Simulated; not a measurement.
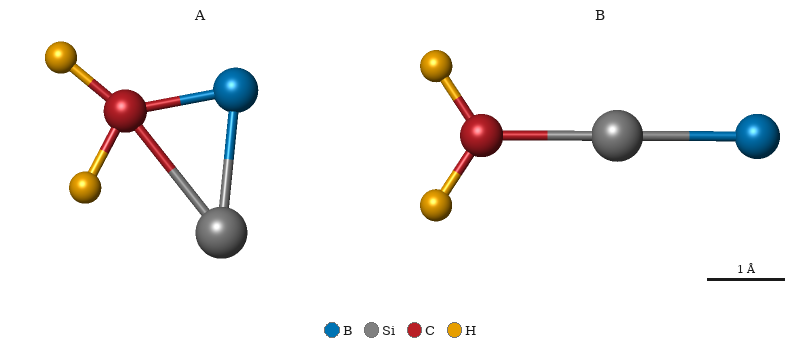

Two geometries of CH$_{2}$BSi (multiplicity 2), drawn at one scale. One is the start of a relaxation, the other its converged end. Style: ball-and-stick. Shown face on.

Computed with UKS PBE0-D4/def2-TZVP. Set-up: force threshold 0.005 eV/Å; at most 200 steps.

### Which of the two is the end point?

Structure A is the relaxed one. The atom that moves furthest after the best rigid fit is the B atom (1.70 Å). By element the largest moves are B 1.70 Å, Si 1.27 Å, H 0.68 Å, C 0.66 Å. Near-neighbour distances that change, for instance: B–C 3.596 → 1.464 Å, H–Si 2.525 → 1.868 Å, C–Si 1.764 → 2.024 Å, C–H 1.084 → 1.134 Å. New bonds form, among them: B–C (3.60 → 1.46 Å). Bond angles that change, for instance: B–Si–C 175.2° → 43.8°, Si–C–H 123.1° → 65.6°, Si–C–H 123.0° → 168.0°. After 35 accepted moves (39 points after the start) the energy has fallen by 209.7 kJ/mol. The largest force component goes from 2.9 to 0.0011 eV/Å. The line search rejected the trial steps at points 20, 25, 35, 38 of the run. The forces were under the threshold at step 36, but the run went on from there.

Timing: the PBE0-D4/def2-TZVP relaxation behind this (5 atoms in its input) took 84 s on 2 threads of Intel Xeon 6975P-C. The command was `dft run in.yaml --threads 2 --pin off --events-out ev --progress --plain --max-ram 4352MiB`. The host was shared with other jobs. The program was a development build.
